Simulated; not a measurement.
## Geometry relaxation, with input and output: C3H8BNSi (part 2 of 2)

The same run, continued: C3H8BNSi; RKS r2SCANh/STO-3G. It belongs to a series of runs on one base structure; here: start relaxed.

Geometry of the input (Å):
```
B  -0.8133  -1.4438  -0.6226
C  0.0314  -0.1705  -0.1763
C  1.3670  -0.4933  0.4167
Si 0.0632  1.2005  -1.2565
C  -0.7164  0.8794  0.5391
N  -1.3532  1.3083  1.5911
H  -1.7005  -1.7862  0.0734
H  -0.4512  -2.0750  -1.5223
H  1.2734  -1.1448  1.3514
H  2.0338  -1.0137  -0.2973
H  1.9226  0.4219  0.7891
H  1.0506  2.2283  -1.1186
H  -1.2209  1.3822  -2.1561
H  -1.4993  0.6774  2.4177
```

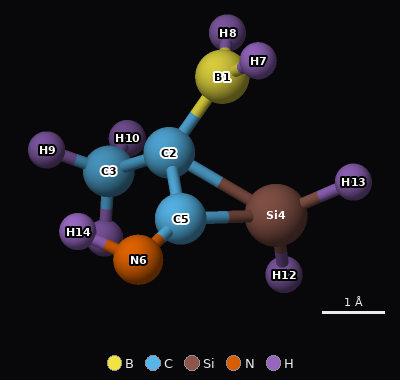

Figure 1. The geometry at step 15 of the log (ball-and-stick view, seen at a tilt; atoms are numbered from 1 in the order of the input).

Trajectory as extended XYZ, continued:
```
14
Properties=species:S:1:pos:R:3:forces:R:3 step=7 energy=-13121.45463
B    -0.7943   -1.4083   -0.6192    0.1648   0.1532  -0.1135
C    -0.0237   -0.2422   -0.0247    0.2226  -0.3465   0.3304
C     1.4246   -0.5033    0.4731   -0.0844   0.0336  -0.0289
Si   -0.2570    1.3384   -1.0839   -0.2773  -0.0564  -0.0561
C    -0.7569    0.9498    0.6170   -0.0946   0.1883  -0.1548
N    -1.3377    1.3585    1.7062    0.1409  -0.5760   0.3910
H    -1.9671   -1.4401   -0.6423    0.0887   0.1085  -0.1333
H    -0.1702   -2.2744   -1.1133   -0.1921   0.0121   0.0923
H     1.4050   -1.0973    1.3978    0.0155   0.0241  -0.0074
H     1.9876   -1.0711   -0.2791    0.0066   0.0133   0.0092
H     1.9649    0.4300    0.6838   -0.0165  -0.0033   0.0023
H     0.9588    2.0748   -1.3113    0.0586   0.0157  -0.0190
H    -1.1797    1.3243   -2.1946    0.0116  -0.0282   0.0594
H    -1.2672    0.5314    2.4192   -0.0443   0.4615  -0.3718
14
Properties=species:S:1:pos:R:3:forces:R:3 step=8 energy=-13121.52246
B    -0.7838   -1.3754   -0.6601   -0.0344   0.2423   0.0698
C    -0.0084   -0.2575    0.0036    0.0605  -0.2622   0.1408
C     1.4364   -0.5028    0.5033   -0.0546   0.0478  -0.0411
Si   -0.2930    1.3083   -1.0895   -0.1071  -0.0913  -0.0940
C    -0.7499    0.9434    0.6233   -0.0870  -0.0673  -0.0256
N    -1.3113    1.3448    1.7238    0.0463  -0.2461   0.2761
H    -1.9500   -1.3066   -0.7903    0.1739   0.0361  -0.0851
H    -0.1977   -2.2962   -1.0889   -0.0864   0.0347  -0.0137
H     1.4175   -1.1020    1.4238    0.0205   0.0085   0.0185
H     2.0133   -1.0576   -0.2478    0.0029   0.0043   0.0087
H     1.9607    0.4376    0.7231   -0.0012  -0.0162   0.0053
H     0.9176    2.0397   -1.3606    0.0211   0.0527  -0.0041
H    -1.2422    1.2636   -2.1763    0.0227  -0.0286   0.0444
H    -1.2220    0.5314    2.4413    0.0230   0.2852  -0.2999
14
Properties=species:S:1:pos:R:3:forces:R:3 step=9 energy=-13121.53682
B    -0.7731   -1.3288   -0.6657   -0.6950  -0.5023  -0.9824
C    -0.0022   -0.2876    0.0401    0.5202   0.6617   0.7493
C     1.4439   -0.5102    0.5325    0.0159   0.0078   0.0114
Si   -0.3249    1.2541   -1.0981   -0.0712   0.0151  -0.0864
C    -0.7518    0.9245    0.6285    0.0037  -0.0992  -0.0264
N    -1.2925    1.3364    1.7341   -0.0263   0.0059   0.1179
H    -1.9149   -1.1630   -0.9176    0.2950  -0.1332   0.2038
H    -0.2194   -2.2633   -1.1076   -0.0891   0.0127   0.0639
H     1.4386   -1.1055    1.4554    0.0067  -0.0065   0.0261
H     2.0287   -1.0578   -0.2177   -0.0139  -0.0117   0.0029
H     1.9558    0.4379    0.7482   -0.0129  -0.0070   0.0023
H     0.8652    2.0154   -1.3939   -0.0218  -0.0329   0.0138
H    -1.2909    1.1771   -2.1665    0.0365  -0.0043   0.0098
H    -1.1753    0.5414    2.4569    0.0520   0.0939  -0.1060
14
Properties=species:S:1:pos:R:3:forces:R:3 step=10 energy=-13121.56192
B    -0.7712   -1.3092   -0.7285   -0.2676  -0.1085   0.0342
C     0.0009   -0.2921    0.0571    0.0799   0.1531   0.2547
C     1.4443   -0.5111    0.5569    0.0071  -0.0591  -0.0641
Si   -0.3407    1.2360   -1.1001   -0.0501   0.0633  -0.1535
C    -0.7526    0.9223    0.6341   -0.0850  -0.2902  -0.1614
N    -1.2871    1.3412    1.7399    0.1325   0.1549   0.1409
H    -1.9160   -1.1462   -0.9570    0.2867  -0.0274   0.0784
H    -0.2332   -2.2631   -1.1453    0.0145   0.1368  -0.0988
H     1.4383   -1.1131    1.4757   -0.0191  -0.0125   0.0237
H     2.0369   -1.0498   -0.1936   -0.0004  -0.0148   0.0106
H     1.9492    0.4382    0.7830   -0.0189   0.0004  -0.0055
H     0.8410    2.0064   -1.4070   -0.0385  -0.0135   0.0160
H    -1.3091    1.1377   -2.1640    0.0352   0.0315  -0.0093
H    -1.1133    0.5736    2.4775   -0.0762  -0.0139  -0.0659
14
Properties=species:S:1:pos:R:3:forces:R:3 step=11 energy=-13121.52622 accepted=F
B    -0.7440   -1.2787   -0.7685    0.1561  -0.0402   0.0316
C    -0.0024   -0.3053    0.1047   -0.7100  -0.4314  -0.2248
C     1.4421   -0.5320    0.5883   -0.0888   0.1425   0.1360
Si   -0.3834    1.1913   -1.1042    0.1309   0.0914  -0.0814
C    -0.8048    0.8907    0.6359    0.7912   0.3500   0.4575
N    -1.1823    1.4256    1.7666   -0.6507  -0.4595  -0.4178
H    -1.8912   -1.1539   -0.9429   -0.0496   0.0408  -0.0182
H    -0.1818   -2.1533   -1.3043    0.0660   0.0794  -0.0006
H     1.4378   -1.1209    1.5171   -0.0249   0.0106  -0.0161
H     2.0177   -1.0896   -0.1615   -0.0355   0.0150  -0.0123
H     1.9533    0.4171    0.7969    0.0614   0.0104   0.0140
H     0.7869    1.9804   -1.4108   -0.0409  -0.0360  -0.0028
H    -1.3352    1.0730   -2.1770   -0.0467   0.0177  -0.0387
H    -1.1256    0.6263    2.4886    0.4415   0.2090   0.1737
14
Properties=species:S:1:pos:R:3:forces:R:3 step=12 energy=-13121.58209
B    -0.7582   -1.2965   -0.7576   -0.2317  -0.0166   0.0087
C    -0.0123   -0.3099    0.0865    0.0640   0.2010   0.0955
C     1.4332   -0.5218    0.5813    0.0284  -0.0452  -0.0595
Si   -0.3644    1.2128   -1.1058   -0.0586  -0.0920  -0.0586
C    -0.7665    0.9090    0.6372    0.0045  -0.2097  -0.0651
N    -1.2543    1.3676    1.7498    0.0850   0.1500   0.0694
H    -1.9034   -1.1436   -0.9802    0.2351  -0.0369   0.0647
H    -0.1980   -2.2119   -1.2235    0.0285   0.0958  -0.0770
H     1.4328   -1.1192    1.5036   -0.0352  -0.0085   0.0057
H     2.0223   -1.0635   -0.1703   -0.0072  -0.0098   0.0285
H     1.9379    0.4292    0.8012   -0.0216   0.0043  -0.0055
H     0.8104    1.9904   -1.4208   -0.0174  -0.0336   0.0327
H    -1.3293    1.1111   -2.1717    0.0024   0.0315  -0.0073
H    -1.0631    0.6170    2.4992   -0.0763  -0.0301  -0.0321
14
Properties=species:S:1:pos:R:3:forces:R:3 step=13 energy=-13121.59883
B    -0.7481   -1.2869   -0.7750    0.0153  -0.0017  -0.0252
C    -0.0208   -0.3174    0.1055    0.0055  -0.0846   0.0501
C     1.4266   -0.5282    0.5931    0.0132  -0.0124  -0.0195
Si   -0.3808    1.1866   -1.1087   -0.0308   0.0092  -0.0711
C    -0.7743    0.8997    0.6417    0.0324   0.0262   0.1276
N    -1.2241    1.3986    1.7565   -0.0042  -0.0388  -0.0995
H    -1.8940   -1.1583   -0.9740    0.0509  -0.0152   0.0029
H    -0.1613   -2.1574   -1.2952   -0.0232   0.1118   0.0057
H     1.4230   -1.1215    1.5186   -0.0176   0.0043  -0.0021
H     2.0108   -1.0770   -0.1570   -0.0134  -0.0009   0.0221
H     1.9331    0.4231    0.8077   -0.0090  -0.0016  -0.0009
H     0.7955    1.9616   -1.4213   -0.0030  -0.0337   0.0058
H    -1.3467    1.0996   -2.1744   -0.0249   0.0098   0.0012
H    -1.0518    0.6481    2.5112    0.0087   0.0277   0.0030
14
Properties=species:S:1:pos:R:3:forces:R:3 step=14 energy=-13121.60969
B    -0.7254   -1.2514   -0.8222    0.2301  -0.0105  -0.0642
C    -0.0324   -0.3429    0.1499   -0.1050  -0.2271  -0.1296
C     1.4179   -0.5434    0.6273    0.0322   0.0159  -0.0057
Si   -0.4192    1.1380   -1.1159   -0.0105   0.0047  -0.0679
C    -0.7834    0.8833    0.6522    0.0082   0.1669   0.4421
N    -1.1880    1.4324    1.7669    0.0458  -0.1329  -0.3916
H    -1.8694   -1.1320   -1.0216   -0.0215  -0.0482   0.0257
H    -0.1143   -2.0707   -1.4035   -0.0965   0.2021   0.1584
H     1.4172   -1.1304    1.5574   -0.0196   0.0080  -0.0075
H     1.9988   -1.0973   -0.1215   -0.0188   0.0025   0.0238
H     1.9217    0.4111    0.8340   -0.0011  -0.0068   0.0042
H     0.7540    1.9110   -1.4466   -0.0055  -0.0425   0.0075
H    -1.3972    1.0528   -2.1703   -0.0452   0.0705   0.0079
H    -0.9933    0.7100    2.5426    0.0074  -0.0026  -0.0030
14
Properties=species:S:1:pos:R:3:forces:R:3 step=15 energy=-13121.61751
B    -0.7114   -1.2410   -0.8383    0.2288   0.0142  -0.0372
C    -0.0349   -0.3532    0.1629   -0.1421  -0.2003  -0.1663
C     1.4156   -0.5518    0.6388    0.0378   0.0585  -0.0263
Si   -0.4330    1.1272   -1.1240   -0.0017  -0.0897   0.0236
C    -0.7794    0.8808    0.6536    0.0264   0.1748   0.3911
N    -1.1764    1.4452    1.7636    0.0356  -0.1631  -0.3666
H    -1.8603   -1.1491   -1.0192   -0.0287  -0.0064  -0.0231
H    -0.0858   -2.0359   -1.4363   -0.1015   0.1787   0.1660
H     1.4104   -1.1330    1.5726   -0.0205   0.0086  -0.0043
H     1.9943   -1.1132   -0.1058   -0.0139   0.0033   0.0181
H     1.9214    0.4026    0.8406    0.0063  -0.0082   0.0055
H     0.7446    1.8889   -1.4633   -0.0002  -0.0331   0.0017
H    -1.4312    1.0748   -2.1627   -0.0376   0.0470   0.0306
H    -0.9867    0.7284    2.5464    0.0111   0.0156  -0.0129
14
Properties=species:S:1:pos:R:3:forces:R:3 step=16 energy=-13121.63562
B    -0.6666   -1.2019   -0.8927    0.1856   0.2333   0.0544
C    -0.0442   -0.3937    0.2118   -0.2182  -0.2770  -0.2146
C     1.4123   -0.5737    0.6726    0.0367   0.0605  -0.0096
Si   -0.4761    1.0696   -1.1376   -0.1562  -0.0492  -0.3204
C    -0.7597    0.8712    0.6632    0.0275   0.0835   0.2970
N    -1.1449    1.4835    1.7504    0.0299  -0.2368  -0.1616
H    -1.8216   -1.1568   -1.0646    0.0460  -0.0267  -0.0200
H     0.0012   -1.9298   -1.5237   -0.1288   0.0757   0.1943
H     1.4000   -1.1324    1.6207    0.0071   0.0131   0.0007
H     1.9824   -1.1598   -0.0588   -0.0068   0.0167   0.0109
H     1.9227    0.3828    0.8533   -0.0049  -0.0090  -0.0063
H     0.7167    1.7873   -1.5198   -0.0307  -0.0019   0.0072
H    -1.5582    1.1355   -2.1074    0.2122   0.0294   0.2459
H    -0.9769    0.7891    2.5613    0.0006   0.0884  -0.0779
14
Properties=species:S:1:pos:R:3:forces:R:3 step=17 energy=-13121.64489
B    -0.6461   -1.1778   -0.9257    0.1592   0.1210   0.2128
C    -0.0508   -0.4205    0.2337   -0.1478  -0.2100  -0.1956
C     1.4114   -0.5813    0.6849    0.0320   0.0073   0.0105
Si   -0.4844    1.0382   -1.1551   -0.4204   0.0284  -0.2601
C    -0.7477    0.8597    0.6668    0.0517   0.0815  -0.0015
N    -1.1391    1.4895    1.7408    0.0898  -0.2068  -0.1003
H    -1.8037   -1.1621   -1.0900    0.0664   0.0111  -0.0377
H     0.0311   -1.9176   -1.5294   -0.1207   0.1310   0.1094
H     1.4042   -1.1238    1.6432    0.0097   0.0176  -0.0092
H     1.9802   -1.1772   -0.0394   -0.0063   0.0172   0.0140
H     1.9168    0.3812    0.8489   -0.0166  -0.0126  -0.0092
H     0.7089    1.7494   -1.5485   -0.0277  -0.0152   0.0286
H    -1.6155    1.2025   -2.0679    0.3778  -0.0419   0.3349
H    -0.9780    0.8103    2.5663   -0.0473   0.0713  -0.0965
14
Properties=species:S:1:pos:R:3:forces:R:3 step=18 energy=-13121.65084
B    -0.6419   -1.1720   -0.9298    0.1442   0.1121   0.1835
C    -0.0490   -0.4355    0.2437   -0.1519  -0.1897  -0.1863
C     1.4169   -0.5853    0.6885    0.0118   0.0035   0.0147
Si   -0.4869    1.0199   -1.1559   -0.2564   0.1516  -0.4926
C    -0.7327    0.8566    0.6575    0.0206   0.0331   0.2939
N    -1.1296    1.4940    1.7230   -0.0598  -0.1718  -0.0083
H    -1.7978   -1.1501   -1.1028    0.0437  -0.0163   0.0099
H     0.0315   -1.9144   -1.5272   -0.0672   0.0604   0.0404
H     1.4198   -1.1144    1.6544   -0.0031   0.0157  -0.0157
H     1.9854   -1.1857   -0.0320   -0.0080   0.0036   0.0078
H     1.9160    0.3830    0.8366   -0.0121  -0.0162  -0.0042
H     0.7032    1.7347   -1.5508   -0.0111  -0.0303   0.0016
H    -1.6364    1.2305   -2.0271    0.3003  -0.0516   0.2278
H    -1.0113    0.8093    2.5505    0.0490   0.0959  -0.0727
14
Properties=species:S:1:pos:R:3:forces:R:3 step=19 energy=-13121.65623
B    -0.6407   -1.1671   -0.9291    0.0764   0.1215   0.0558
C    -0.0502   -0.4427    0.2475   -0.0016  -0.0410  -0.1098
C     1.4165   -0.5862    0.6929    0.0079   0.0061  -0.0125
Si   -0.4888    1.0164   -1.1652   -0.0967  -0.0029  -0.0732
C    -0.7317    0.8511    0.6559   -0.0399   0.0206   0.1293
N    -1.1479    1.4801    1.7176    0.1013  -0.0417   0.0540
H    -1.7942   -1.1392   -1.1088   -0.0052  -0.0299   0.0348
H     0.0273   -1.9057   -1.5298    0.0007  -0.0358  -0.0003
H     1.4244   -1.1060    1.6636   -0.0158   0.0082  -0.0132
H     1.9871   -1.1887   -0.0238   -0.0021  -0.0099   0.0063
H     1.9100    0.3862    0.8314    0.0000  -0.0159   0.0016
H     0.7056    1.7213   -1.5618   -0.0013  -0.0071   0.0082
H    -1.6368    1.2408   -2.0123    0.0575  -0.0058  -0.0009
H    -0.9934    0.8103    2.5507   -0.0812   0.0335  -0.0800
14
Properties=species:S:1:pos:R:3:forces:R:3 step=20 energy=-13121.65419 accepted=F
B    -0.6418   -1.1687   -0.9275    0.0800   0.1255   0.0188
C    -0.0379   -0.4381    0.2347   -0.0154  -0.0965   0.1265
C     1.4253   -0.5876    0.6901   -0.0827   0.0287   0.0273
Si   -0.4957    1.0126   -1.1652   -0.0137   0.1366  -0.1002
C    -0.7254    0.8503    0.6578   -0.0236  -0.0690  -0.0671
N    -1.1490    1.4766    1.7156    0.0229   0.1259  -0.0207
H    -1.7964   -1.1392   -1.0945   -0.0366  -0.0183   0.0318
H     0.0174   -1.9042   -1.5393    0.0284  -0.0655  -0.0065
H     1.4120   -1.1070    1.6597   -0.0007  -0.0652   0.0156
H     2.0053   -1.1912   -0.0173    0.0026   0.0065  -0.0174
H     1.9173    0.3808    0.8512    0.0346   0.0329  -0.0741
H     0.6903    1.7235   -1.5685    0.0623   0.0092   0.0063
H    -1.6334    1.2465   -2.0182   -0.0451  -0.0408  -0.0206
H    -1.0008    0.8162    2.5502   -0.0129  -0.1101   0.0804
14
Properties=species:S:1:pos:R:3:forces:R:3 step=21 energy=-13121.65843
B    -0.6377   -1.1615   -0.9311    0.0167   0.0242   0.0266
C    -0.0485   -0.4410    0.2450   -0.0009  -0.0125  -0.0156
C     1.4175   -0.5863    0.6914   -0.0034   0.0142  -0.0019
Si   -0.4927    1.0181   -1.1668   -0.0142  -0.0065   0.0183
C    -0.7299    0.8519    0.6590    0.0061  -0.0053  -0.0070
N    -1.1418    1.4812    1.7212    0.0128  -0.0104   0.0189
H    -1.7928   -1.1421   -1.1016   -0.0043  -0.0042   0.0129
H     0.0273   -1.9051   -1.5291    0.0070  -0.0077  -0.0107
H     1.4212   -1.1047    1.6627   -0.0106   0.0016  -0.0047
H     1.9881   -1.1913   -0.0229   -0.0022  -0.0067  -0.0013
H     1.9120    0.3851    0.8309    0.0103  -0.0056  -0.0033
H     0.7041    1.7180   -1.5640   -0.0007   0.0014   0.0014
H    -1.6362    1.2419   -2.0166    0.0018   0.0064  -0.0143
H    -1.0034    0.8066    2.5509   -0.0183   0.0111  -0.0192
14
Properties=species:S:1:pos:R:3:forces:R:3 step=22 energy=-13121.65862
B    -0.6365   -1.1600   -0.9311    0.0135   0.0101  -0.0005
C    -0.0465   -0.4406    0.2448    0.0100   0.0213  -0.0272
C     1.4195   -0.5854    0.6902   -0.0097  -0.0403   0.0134
Si   -0.4942    1.0194   -1.1663   -0.0103  -0.0152   0.0164
C    -0.7297    0.8510    0.6595    0.0021   0.0130   0.0164
N    -1.1443    1.4790    1.7217    0.0042  -0.0163   0.0031
H    -1.7924   -1.1429   -1.0978   -0.0004  -0.0005   0.0095
H     0.0281   -1.9010   -1.5334    0.0010  -0.0052   0.0024
H     1.4170   -1.0943    1.6664    0.0124  -0.0035   0.0013
H     1.9864   -1.2018   -0.0172   -0.0057  -0.0083  -0.0018
H     1.9235    0.3817    0.8217   -0.0141   0.0274  -0.0087
H     0.7028    1.7185   -1.5640   -0.0015   0.0026   0.0016
H    -1.6374    1.2434   -2.0169    0.0037   0.0055  -0.0064
H    -1.0091    0.8038    2.5513   -0.0053   0.0095  -0.0196
14
Properties=species:S:1:pos:R:3:forces:R:3 step=23 energy=-13121.65879
B    -0.6357   -1.1595   -0.9310   -0.0007  -0.0019  -0.0026
C    -0.0459   -0.4404    0.2444    0.0075   0.0074  -0.0014
C     1.4198   -0.5865    0.6899   -0.0046  -0.0145   0.0055
Si   -0.4944    1.0195   -1.1661   -0.0032  -0.0039   0.0050
C    -0.7293    0.8511    0.6596    0.0039   0.0016   0.0011
N    -1.1452    1.4786    1.7213   -0.0053  -0.0026   0.0026
H    -1.7919   -1.1438   -1.0953   -0.0008   0.0054  -0.0001
H     0.0284   -1.9017   -1.5327    0.0010  -0.0010   0.0003
H     1.4187   -1.0930    1.6674    0.0052   0.0011   0.0006
H     1.9853   -1.2049   -0.0169   -0.0026  -0.0029  -0.0006
H     1.9227    0.3819    0.8177   -0.0016   0.0107  -0.0040
H     0.7023    1.7200   -1.5624    0.0017   0.0002   0.0005
H    -1.6364    1.2461   -2.0176   -0.0013   0.0000  -0.0039
H    -1.0113    0.8033    2.5504    0.0008   0.0004  -0.0031
```

The r2SCANh/STO-3G relaxation behind this (14 atoms in its input) needed 95 s on one thread of Arm Neoverse V2. The command was `dft run input.yaml --threads 1 --pin off --max-ram 2048MiB --backend cpu --events-out ev --progress --plain --runs-dir out`. The host was shared, and the program was a development build.
